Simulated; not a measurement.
## Angle-resolved view of PtSe2 on SnSe2

Wanted: the spectral function of PtSe2 on SnSe2 in each sheet's zone.

Program: an electronic-structure code. Level of theory: DFT, PBE, plane-wave PAW, default files, scalar-relativistic, in the first sound run; inputs show where later runs differ. Results are calculated unless marked as measured.

**1. Set-up**

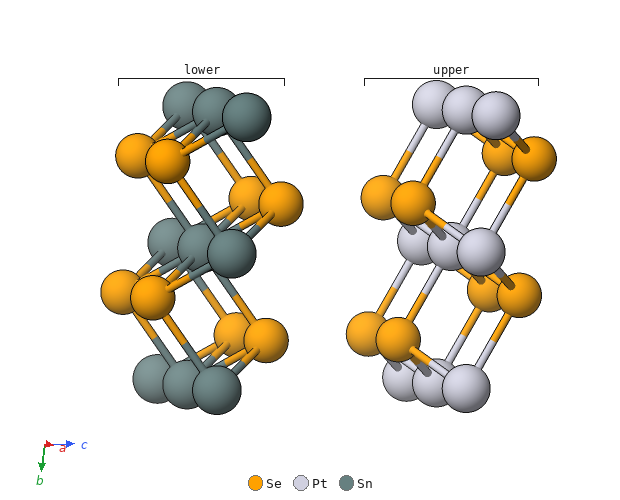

The starting structure, seen from the side, with the c axis across the page (selenium orange, platinum light grey, tin teal). 2×2×1 cells are drawn. Some periodic images of atoms are drawn too.

The cell holds 6 atoms: 4 Se, 1 Pt and 1 Sn. Its edges and angles: a = 3.768 Å, b = 3.768 Å, c = 22.737 Å, α = 90.0°, β = 90.0°, γ = 120.0°. It derives from PtSe2 and SnSe2. How the cell was made: stack; lower: SnSe2; upper: PtSe2; cells lower: 1; cells upper: 1; strain percent: 1.17. Regions: upper, 3 atoms (2 Se and 1 Pt); lower, 3 atoms (2 Se and 1 Sn). Vacuum lies along c.

**2. Relaxation**

Levels and vacuum steps follow bond lengths, so the atoms are relaxed first. A dipole correction cancels the field between unlike faces. A dispersion term is on, which sets the spacing of the sheets.

Contents of input.yaml:

```yaml
crystal:
  lattice:
    - [3.7675, 0.0, 0.0]
    - [-1.88375, 3.2627507088, 0.0]
    - [0.0, 0.0, 22.7367280191]
  atoms:
    - { symbol: Se, position: [0.666666667, 0.333333334, 0.692128085] }
    - { symbol: Pt, position: [0.0, 0.0, 0.63646924] }
    - { symbol: Se, position: [0.333333333, 0.666666666, 0.580810396] }
    - { symbol: Se, position: [0.333333333, 0.666666667, 0.442268034] }
    - { symbol: Sn, position: [0.0, 0.0, 0.375069975] }
    - { symbol: Se, position: [0.666666667, 0.333333333, 0.307871915] }
kpoints:
  mp_grid: { grid: [6, 6, 1] }
scf:
  occupations: { method: fermi_dirac, width: 0.02 }
  n_extra_bands: 8
hamiltonian:
  xc: pbe
  pseudopotentials: { kind: paw }
  dispersion: d3bj
output:
  forces: true
  write_potential: true
  volumetric_format: []
efield:
  axis: 3
  dipole_correction: true
relax:
  f_tol: 0.03
  max_steps: 45
```

On the command line:

```console
> dft run input.yaml --threads 4 --pin off --max-ram 12288MiB --backend cpu --events-out ev --progress --plain --runs-dir out
```

Numbers of over 12 decimals in the logs are rounded to 6 here.

What it wrote:

```text
scf.n_extra_bands = 8 over 48 filled bands (N_el = 96.0): the run solves 56 bands
Engine: dft, aarch64-unknown-linux-gnu
Pseudopotentials: kind: paw
Pseudopotential: Se, paw, valence charge 16, recommended cutoff 420 eV (normal), Se.paw
Pseudopotential: Pt, paw, valence charge 18, recommended cutoff 420 eV (normal), Pt.paw
Pseudopotential: Sn, paw, valence charge 14, recommended cutoff 420 eV (normal), Sn.paw
Functional definition: PBE
  parameter kappa = 0.804
  parameter beta = 0.066725
  exchange = pbe_x(kappa = kappa, mu = beta*pi^2/3)
  correlation = pbe_c(beta = beta)
Crystal: 6 atoms, lattice volume = 279.489 Å³
Basis set: ecut = 420 eV, 5499 PW (Γ), exchange–correlation on 54×54×320 points (8 copies of the dense FFT grid, shifted against one another)
Bands: 56, of which v1, the nominal top of the filled ones, is band 48 counted from 1 (47 counted from 0)
Symmetry: 6 space group operations
Space group: P3m1 (ITA 156), of the structure as read, at distance tolerance 6.5e-5 Å
k-points: 7 of 36 (time reversal used)
Non-local potential: Se, projectors of the file, l = 0: 2, l = 1: 2, l = 2: 3, l = 3: 1
Non-local potential: Pt, projectors of the file, l = 0: 3, l = 1: 2, l = 2: 2, l = 3: 1
Non-local potential: Sn, projectors of the file, l = 0: 2, l = 1: 2, l = 2: 2, l = 3: 2
PAW form: soft (Blöchl's): semilocal exchange-correlation on the pseudo side does not see the compensation charge
PAW one-centre angular grid: Se, 590 points (default); XC on 64 Gauss nodes
PAW one-centre angular grid: Pt, 590 points (default); XC on 64 Gauss nodes
PAW one-centre angular grid: Sn, 590 points (default); XC on 64 Gauss nodes
Initial density: superposition of atomic densities (neutral atoms: chi_scale 0, normalization atom), corrected by the library's trained network
Initial wavefunctions: pseudopotential atomic-orbital guess
Functional: x = pbe(κ = 0.804, μ = 0.219515), c = pbe(β = 0.066725)
SCF iter   1: F=—  HF=-40427.396111 eV  |F-HF|=—  |Δ(HF+E_count)|=         —  Δρ=1.89e-3  dr2=6.33e-2  ethr=1.77e-3  p=0.007 e·Å  D=4.64e-3 V/Å  ΔV_dip=-0.11 eV  dr2_dipole=3.03e-3  V_vac-E_F(+/−)=5.12/5.22 eV  ⟨swp⟩=8.3  Hψ=1586  notcnv=0
efield: sawtooth ramp at fractional position 0.9500 (placed from the atoms, in the widest stretch of the axis that holds none; the zero of the levels goes with the place), width 0.1000; the density the first Hamiltonian is built on has a dipole p = 0.007 e·Å; the dipole correction subtracts the counter field D = 4.64e-3 V/Å, which shifts the + side's vacuum level by -0.11 eV against the − side's; the planar-averaged density in the ramp window peaks in size at 9.9e-5 e/Å³
preconditioner: auto → Resta (q_TF=auto, 2.283 Å⁻¹)  ε∞=2.5  [insulator: Δε(μ)=0.494 eV  Ē_g=12.566 eV  σ=0.020 eV  W_gap=1.00  n_scr=70 (ndim 8)  ℏωp=15.4 eV  f_vac=0.504  D(μ)=0.00/eV (n_scr^D=0)  ε∞_Penn≈2.5  vacuum switching on, ρ_ref=1.1e-2 e/Å³]
SCF iter   2: F=—  HF=-40427.392238 eV  |F-HF|=—  |Δ(HF+E_count)|=   3.87e-3  Δρ=1.98e-3  dr2=7.73e-2  ethr=6.60e-5  p=-0.016 e·Å  D=-1.02e-2 V/Å  ΔV_dip=0.23 eV  dr2_dipole=1.27e-2  V_vac-E_F(+/−)=5.49/5.25 eV  ⟨swp⟩=3.1  Hψ=628  notcnv=0  defer=20
SCF iter   3: F=—  HF=-40427.387153 eV  |F-HF|=—  |Δ(HF+E_count)|=   5.09e-3  Δρ=1.02e-3  dr2=1.90e-2  ethr=6.60e-5  p=0.006 e·Å  D=3.63e-3 V/Å  ΔV_dip=-0.08 eV  dr2_dipole=7.07e-3  V_vac-E_F(+/−)=5.20/5.28 eV  ⟨swp⟩=2.9  Hψ=495  notcnv=0  defer=20
SCF iter   4: F=—  HF=-40427.385658 eV  |F-HF|=—  |Δ(HF+E_count)|=   1.50e-3  Δρ=4.53e-4  dr2=2.56e-3  ethr=1.98e-5  p=-0.007 e·Å  D=-4.25e-3 V/Å  ΔV_dip=0.10 eV  dr2_dipole=8.07e-5  V_vac-E_F(+/−)=5.31/5.21 eV  ⟨swp⟩=2.0  Hψ=461  notcnv=0  defer=20
SCF iter   5: F=—  HF=-40427.385519 eV  |F-HF|=—  |Δ(HF+E_count)|=   1.39e-4  Δρ=2.41e-4  dr2=2.05e-4  ethr=2.67e-6  p=-0.004 e·Å  D=-2.82e-3 V/Å  ΔV_dip=0.06 eV  dr2_dipole=3.58e-5  V_vac-E_F(+/−)=5.31/5.25 eV  ⟨swp⟩=1.9  Hψ=515  notcnv=0  defer=22
SCF iter   6: F=—  HF=-40427.385586 eV  |F-HF|=—  |Δ(HF+E_count)|=   6.63e-5  Δρ=9.95e-5  dr2=3.18e-5  ethr=2.14e-7  p=-0.005 e·Å  D=-3.39e-3 V/Å  ΔV_dip=0.08 eV  dr2_dipole=2.66e-8  V_vac-E_F(+/−)=5.32/5.24 eV  ⟨swp⟩=2.1  Hψ=474  notcnv=0  defer=22
SCF iter   7: F=-40427.385602 eV  HF=-40427.385601 eV  |F-HF|=1.21e-6  |Δ(HF+E_count)|=   1.53e-5  Δρ=4.20e-5  dr2=6.15e-6  ethr=2.34e-8  p=-0.005 e·Å  D=-3.35e-3 V/Å  ΔV_dip=0.08 eV  dr2_dipole=2.38e-9  V_vac-E_F(+/−)=5.32/5.24 eV  ⟨swp⟩=12.0  Hψ=3591  notcnv=0
SCF 1 converged in 7 iterations: F = -40427.385602 eV  dr2 = 6.15e-6
  greatest PAW one-centre occupation: 1.000 electrons in one spin orbital (limit 2), on the Pt atom at site 1 (counted from 0), in its partial waves of l = 0
relax step   1: F+E_penalty+E_count = -40427.38560206 eV  Δ(F+E_penalty+E_count) = +0.000e0 eV  max|allowed force component| = 1.016e0 eV/Å  Δτ_max = 0.0000 Å  (7 SCF iters, dr2 threshold 2.25e-5 eV, accepted)
Initial density: handed on by an earlier stage of this run
Initial wavefunctions: those handed on with the density
iter 1 solved again at ethr=9.53e-5 eV; its pass at ethr=3.10e-3 eV (dr2=9.15e-2 eV) is discarded
SCF iter   1: F=—  HF=-40427.481169 eV  |F-HF|=—  |Δ(HF+E_count)|=         —  Δρ=5.44e-3  dr2=9.14e-2  ethr=9.53e-5  p=-0.005 e·Å  D=-3.35e-3 V/Å  ΔV_dip=0.08 eV  dr2_dipole=2.23e-2  V_vac-E_F(+/−)=5.39/5.31 eV  ⟨swp⟩=2.0  Hψ=1373  notcnv=0  defer=20
efield: sawtooth ramp at fractional position 0.9500 (handed on by an earlier solve), width 0.1000; the density the first Hamiltonian is built on has a dipole p = -0.005 e·Å; the dipole correction subtracts the counter field D = -3.35e-3 V/Å, which shifts the + side's vacuum level by +0.08 eV against the − side's; the planar-averaged density in the ramp window peaks in size at 1.2e-5 e/Å³
preconditioner: auto → LDOS  [insulator: Δε(μ)=0.198 eV  Ē_g=8.876 eV  σ=0.020 eV  W_gap=0.99  n_scr=70 (ndim 8)  ℏωp=13.7 eV  f_vac=0.492  D(μ)=0.17/eV (n_scr^D=2)  ε∞_Penn≈3.4  β→1.0]
SCF iter   2: F=—  HF=-40427.467870 eV  |F-HF|=—  |Δ(HF+E_count)|=   1.33e-2  Δρ=1.72e-3  dr2=2.23e-2  ethr=9.52e-5  p=0.009 e·Å  D=6.08e-3 V/Å  ΔV_dip=-0.14 eV  dr2_dipole=1.27e-4  V_vac-E_F(+/−)=5.29/5.43 eV  ⟨swp⟩=3.0  Hψ=559  notcnv=0  defer=20
preconditioner: auto → Resta (q_TF=auto, 2.283 Å⁻¹)  ε∞=3.4  [insulator: Δε(μ)=0.317 eV  Ē_g=8.892 eV  σ=0.020 eV  W_gap=1.00  n_scr=70 (ndim 8)  ℏωp=13.7 eV  f_vac=0.492  D(μ)=0.01/eV (n_scr^D=0)  ε∞_Penn≈3.4  vacuum switching on, ρ_ref=5.7e-3 e/Å³  β→0.5]
[...]
SCF iter   4: F=—  HF=-40427.540356 eV  |F-HF|=—  |Δ(HF+E_count)|=   9.82e-3  Δρ=1.06e-3  dr2=1.08e-2  ethr=4.84e-5  p=0.006 e·Å  D=4.20e-3 V/Å  ΔV_dip=-0.10 eV  dr2_dipole=3.87e-3  V_vac-E_F(+/−)=5.30/5.39 eV  ⟨swp⟩=3.0  Hψ=584  notcnv=0  defer=19
SCF iter   5: F=—  HF=-40427.539214 eV  |F-HF|=—  |Δ(HF+E_count)|=   1.14e-3  Δρ=3.87e-4  dr2=5.06e-4  ethr=1.13e-5  p=-0.003 e·Å  D=-2.12e-3 V/Å  ΔV_dip=0.05 eV  dr2_dipole=1.65e-4  V_vac-E_F(+/−)=5.39/5.34 eV  ⟨swp⟩=2.0  Hψ=493  notcnv=0  defer=19
SCF iter   6: F=—  HF=-40427.539287 eV  |F-HF|=—  |Δ(HF+E_count)|=   7.31e-5  Δρ=1.97e-4  dr2=5.25e-4  ethr=5.27e-7  p=0.000 e·Å  D=2.88e-4 V/Å  ΔV_dip=-0.01 eV  dr2_dipole=9.09e-5  V_vac-E_F(+/−)=5.36/5.37 eV  ⟨swp⟩=2.0  Hψ=496  notcnv=0  defer=19
SCF iter   7: F=-40427.539245 eV  HF=-40427.539237 eV  |F-HF|=7.37e-6  |Δ(HF+E_count)|=   4.96e-5  Δρ=9.49e-5  dr2=1.57e-5  ethr=2.48e-8  p=-0.001 e·Å  D=-5.24e-4 V/Å  ΔV_dip=0.01 eV  dr2_dipole=7.31e-8  V_vac-E_F(+/−)=5.36/5.35 eV  ⟨swp⟩=11.0  Hψ=3480  notcnv=0
SCF 3 converged in 7 iterations: F = -40427.539245 eV  dr2 = 1.57e-5
  Residual-converged pass: ⟨swp⟩=1.0  Hψ=420  notcnv=0  max |occ|·‖R‖ = 7.0e-9 eV (tolerance 1.0e-8 eV)  dr2=1.57e-5  dr2_onsite=8.41e-7  max |Δocc| = 1.3e-15
relax step   3: F+E_penalty+E_count = -40427.53924478 eV  Δ(F+E_penalty+E_count) = -7.762e-2 eV  max|allowed force component| = 9.537e-2 eV/Å  Δτ_max = 0.1904 Å  (7 SCF iters, dr2 threshold 2.38e-5 eV, accepted)
[...]
relax step   4: F+E_penalty+E_count = -40427.54276852 eV  Δ(F+E_penalty+E_count) = -3.524e-3 eV  max|allowed force component| = 3.874e-2 eV/Å  Δτ_max = 0.0780 Å  (9 SCF iters, accepted)
SCF iter   1: F=—  HF=-40427.542981 eV  |F-HF|=—  |Δ(HF+E_count)|=         —  Δρ=8.02e-4  dr2=5.00e-4  ethr=5.74e-6  p=-0.000 e·Å  D=-1.77e-4 V/Å  ΔV_dip=0.00 eV  dr2_dipole=3.04e-6  V_vac-E_F(+/−)=5.38/5.38 eV  ⟨swp⟩=3.0  Hψ=762  notcnv=0  defer=19
efield: sawtooth ramp at fractional position 0.9500 (handed on by an earlier solve), width 0.1000; the density the first Hamiltonian is built on has a dipole p = -0.000 e·Å; the dipole correction subtracts the counter field D = -1.77e-4 V/Å, which shifts the + side's vacuum level by +0.00 eV against the − side's; the planar-averaged density in the ramp window peaks in size at 1.4e-5 e/Å³
preconditioner: auto → Resta (q_TF=auto, 2.283 Å⁻¹)  ε∞=2.5  [insulator: Δε(μ)=0.529 eV  Ē_g=12.364 eV  σ=0.020 eV  W_gap=1.00  n_scr=70 (ndim 8)  ℏωp=15.4 eV  f_vac=0.492  D(μ)=0.00/eV (n_scr^D=0)  ε∞_Penn≈2.5  vacuum switching on, ρ_ref=1.1e-2 e/Å³]
SCF iter   2: F=—  HF=-40427.542927 eV  |F-HF|=—  |Δ(HF+E_count)|=   5.42e-5  Δρ=4.15e-4  dr2=1.43e-4  ethr=5.21e-7  p=-0.001 e·Å  D=-5.57e-4 V/Å  ΔV_dip=0.01 eV  dr2_dipole=1.69e-5  V_vac-E_F(+/−)=5.38/5.37 eV  ⟨swp⟩=2.0  Hψ=502  notcnv=0  defer=19
SCF iter   3: F=—  HF=-40427.542994 eV  |F-HF|=—  |Δ(HF+E_count)|=   6.65e-5  Δρ=1.75e-4  dr2=4.67e-4  ethr=1.49e-7  p=0.002 e·Å  D=1.42e-3 V/Å  ΔV_dip=-0.03 eV  dr2_dipole=2.93e-4  V_vac-E_F(+/−)=5.36/5.39 eV  ⟨swp⟩=2.0  Hψ=469  notcnv=0  defer=19  recentre
SCF iter   4: F=—  HF=-40427.542931 eV  |F-HF|=—  |Δ(HF+E_count)|=   6.31e-5  Δρ=4.14e-5  dr2=1.35e-5  ethr=1.49e-7  p=-0.000 e·Å  D=-1.84e-4 V/Å  ΔV_dip=0.00 eV  dr2_dipole=2.17e-6  V_vac-E_F(+/−)=5.38/5.38 eV  ⟨swp⟩=2.0  Hψ=457  notcnv=0  defer=19
SCF iter   5: F=—  HF=-40427.542984 eV  |F-HF|=—  |Δ(HF+E_count)|=   5.37e-5  Δρ=2.15e-5  dr2=5.50e-6  ethr=1.41e-8  p=-0.000 e·Å  D=-7.83e-5 V/Å  ΔV_dip=0.00 eV  dr2_dipole=1.52e-8  V_vac-E_F(+/−)=5.38/5.38 eV  ⟨swp⟩=2.1  Hψ=494  notcnv=0  defer=19
SCF iter   6: F=—  HF=-40427.542984 eV  |F-HF|=—  |Δ(HF+E_count)|=   2.94e-7  Δρ=1.11e-5  dr2=4.75e-7  ethr=5.73e-9  p=-0.000 e·Å  D=-7.07e-5 V/Å  ΔV_dip=0.00 eV  dr2_dipole=3.17e-8  V_vac-E_F(+/−)=5.38/5.38 eV  ⟨swp⟩=1.7  Hψ=422  notcnv=0  defer=19
SCF iter   7: F=-40427.542984 eV  HF=-40427.542984 eV  |F-HF|=1.77e-8  |Δ(HF+E_count)|=   1.34e-8  Δρ=4.98e-6  dr2=4.89e-8  ethr=1.04e-10  p=-0.000 e·Å  D=-8.88e-5 V/Å  ΔV_dip=0.00 eV  dr2_dipole=2.77e-9  V_vac-E_F(+/−)=5.38/5.38 eV  ⟨swp⟩=8.1  Hψ=2633  notcnv=0
SCF 5 converged in 7 iterations: F = -40427.542984 eV  dr2 = 4.89e-8
relax step   5: F+E_penalty+E_count = -40427.54298408 eV  Δ(F+E_penalty+E_count) = -2.156e-4 eV  max|allowed force component| = 4.963e-3 eV/Å  Δτ_max = 0.0113 Å  (7 SCF iters, accepted)
NSCF: frozen V_eff on 7 k-points
the band table was solved once a step of the walk had ended and its energy, with any forces and stress, was formed, with the checks that follow a solve (1857 applications of the Hamiltonian). They found nothing against the state; the energy, forces and stress were not computed again (output.eigenvalues in the input reference)
WARN: The output density's exchange-correlation potential varies sharply where the density is thin. Do not read a vacuum level from v_tot or v_xc, or from such a field of the output density. On a cell that repeats whose density bears no net charge and no dipole along the vacuum's axis use v_es (v_loc + v_h of the components); under efield.dipole_correction with no amplitude use v_es + v_field, which holds any externa [...]
SCF converged after 7 iterations
Free energy (F): -40427.542984 eV
Harris-Foulkes:  -40427.542984 eV  (|F-HF|=1.77e-8)
Internal energy: -40427.542984 eV  (E = F + TS)
E sigma→0 (E₀):  -40427.542984 eV
Entropy (-TS):   -0.000000 eV (-0.000 meV/atom)
Fermi energy:    2.377866 eV
Dipole field:    D = -0.000149 V/Å  (p = -0.000230 e·Å, saw-weighted, corrected)
Work function:   Φ+ = 5.3807 eV   Φ− = 5.3773 eV
Levels:          The Fermi level and band energies are counted from a zero that moves with the ramp; work functions are not
--- Per-component energies (eV) ---
  E_band       = -2601.227704
  E_kinetic    = 1297.560390
  E_local      = -73030.561630  (includes V_loc(G=0)·N_el)
  E_nonlocal   = -2213.234811
  E_hartree    = 35956.216904
  E_xc         = -1059.291671
  E_vxc        = -789.484209  (∫ρ·V_xc dr)
  E_paw        = -21241.492000  (= ΣΔE_a)
  E_vpaw       = 222.051558  (= ΣTr[D̂ρ^β])
  E_aug_tail   = -0.002234  (compensation charges beyond the density's cutoff)
  E_efield     = 0.000000  (sawtooth field / dipole correction)
  E_vefield    = 0.003782  (∫n·V_field dr)
  E_ewald      = 19865.152699
  E_disp       = -1.890631  (pairwise vdW)
  E_smearing   = -0.000000  (= −TS)
  E_closure    = 0.000000  (closes the sum)
  Σ components = -40427.542984   (vs F -40427.542984, Δ=0.00e0)
--- Forces (eV/Å), atoms counted from 1 ---
  atom   1  Se     0.00000000    -0.00000000    -0.00492035
  atom   2  Pt     0.00000000     0.00000000    -0.00063685
  atom   3  Se     0.00000000     0.00000000     0.00496349
  atom   4  Se    -0.00000000    -0.00000000    -0.00229198
  atom   5  Sn    -0.00000000    -0.00000000     0.00197746
  atom   6  Se     0.00000000     0.00000000     0.00091169
  max |Σ_I F_I| component: 3.46e-6 eV/Å
--- Band table (eV; the first three rows and the last of 7) ---
  k-point 0: bands = [... 44 lower, 1.8645, 1.8645, 1.9654, 1.9654, 3.7386, 4.9472, 4.9472, 5.1566, ... 4 higher]
  k-point 1: bands = [... 44 lower, 1.8355, 1.8471, 1.9310, 2.0792, 3.6712, 4.2701, 4.6424, 5.8966, ... 4 higher]
  k-point 2: bands = [... 44 lower, 0.9481, 1.1039, 1.6343, 1.6578, 3.1734, 3.8176, 4.6070, 6.1168, ... 4 higher]
  k-point 6: bands = [... 44 lower, 0.6322, 0.8465, 1.0555, 1.2773, 3.5724, 3.8148, 3.8477, 6.9092, ... 4 higher]
--- Relaxed structure (5 steps of the walk, 5 accepted, 0 SCFs on fresh bases) ---
  F+E_penalty+E_count = -40427.54298408 eV   max|allowed force component| = 4.963e-3 eV/Å
  atoms:
    - { symbol: Se, position: [0.666667, 0.333333, 0.703691] }
    - { symbol: Pt, position: [2.344646461137682e-18, 0, 0.646967] }
    - { symbol: Se, position: [0.333333, 0.666667, 0.590402] }
    - { symbol: Se, position: [0.333333, 0.666667, 0.435911] }
    - { symbol: Sn, position: [-2.377891882576965e-18, 0, 0.364423] }
    - { symbol: Se, position: [0.666667, 0.333333, 0.293224] }
```

The job ended after 14 s (4 threads of Arm Neoverse V1, shared host; peak memory 0.71 GiB).

Relaxation path:

| step | energy less that of the first step (eV) | largest force component (eV/Å) |
| --- | --- | --- |
| 1 | 0.0000 | 1.0156 |
| 2 | -0.0760 | 0.6175 |
| 3 | -0.1536 | 0.0954 |
| 4 | -0.1572 | 0.0387 |
| 5 | -0.1574 | 0.0050 |

Forces are held to the 6 operations that the run works with; a distortion that breaks them can't arise in this run.

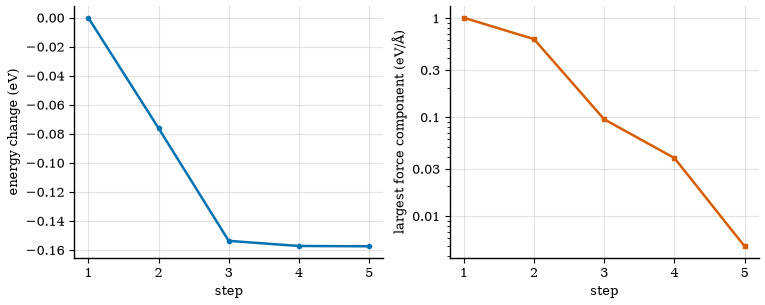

Energy and largest force along the relaxation.

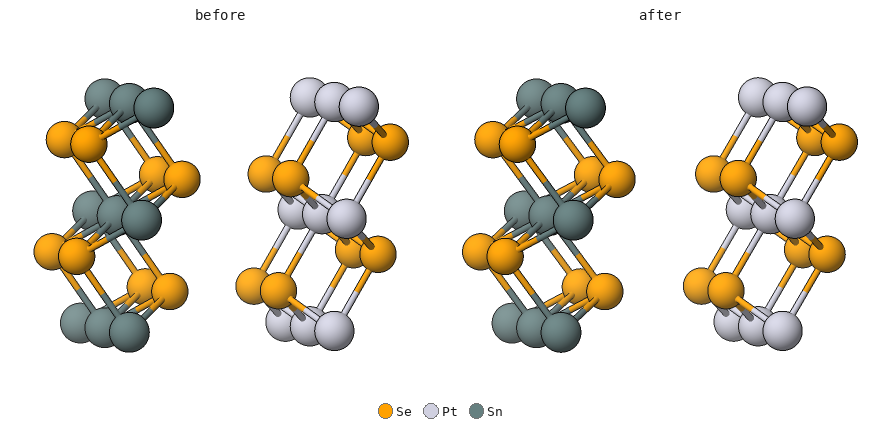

The structure before and after the relaxation, drawn at the same scale.

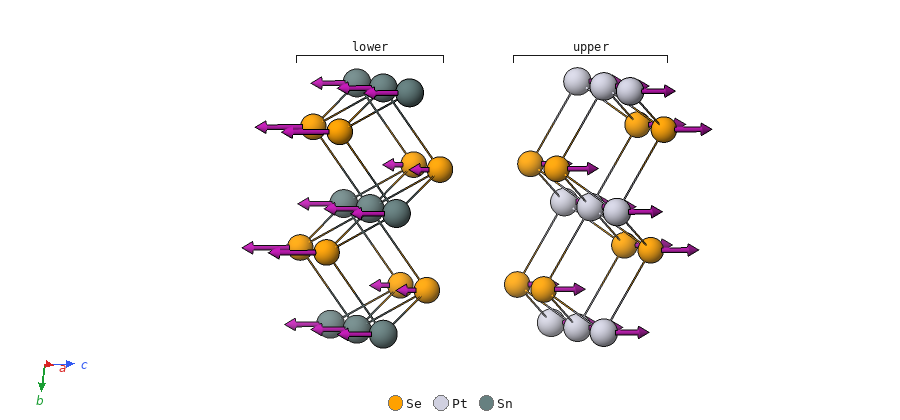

Displacements in the relaxation, exaggerated; the longest in the cell stands for 0.33 Å. 2×2×1 cells are drawn. Some periodic images of atoms are drawn too.

The atoms that moved most (Å):

| atom | dx | dy | dz | length |
| --- | --- | --- | --- | --- |
| Se6 | 0.000 | 0.000 | -0.333 | 0.333 |
| Se1 | 0.000 | 0.000 | 0.263 | 0.263 |
| Sn5 | 0.000 | 0.000 | -0.242 | 0.242 |
| Pt2 | 0.000 | 0.000 | 0.239 | 0.239 |
| Se3 | 0.000 | 0.000 | 0.218 | 0.218 |
| Se4 | 0.000 | 0.000 | -0.145 | 0.145 |

Final coordinates:

```xyz
6
Lattice="3.7675 0.0000 0.0000 -1.8838 3.2628 0.0000 0.0000 0.0000 22.7367" Properties=species:S:1:pos:R:3
Se    1.8838    1.0876   15.9996
Pt    0.0000    0.0000   14.7099
Se    0.0000    2.1752   13.4238
Se    0.0000    2.1752    9.9112
Sn    0.0000    0.0000    8.2858
Se    1.8838    1.0876    6.6669
```

This step gave:

```
free energy                                                         : -40427.5430 eV
Fermi energy                                                        : 2.378 eV
symmetry operations                                                 : 6
gap on the k-mesh                                                   : 0.5296 eV
ionisation potential, upper face                                    : 5.654 eV
upper vacuum level less the lowest empty level (Kohn–Sham affinity) : 5.125 eV
ionisation potential, lower face                                    : 5.652 eV
```

The relaxation ends 26 meV an atom lower, with a largest force component of 0.0050 eV/Å.

(Continued in part 2 of 4.)

[Logs are printed without paths, hosts, clocks, repeated set-up lines and the standing remarks that a program may print on its own settings, such as how far it seeks lower states.]

[Hosts, paths, dates, database ids (printed as entryN), source tags and the programs' standing remarks are cut or masked in the printed files.]

[Maps of the electrostatic potential energy from the program leave out the sawtooth potential of an applied field or a dipole correction, so their vacuum need not be flat; work functions include it.]
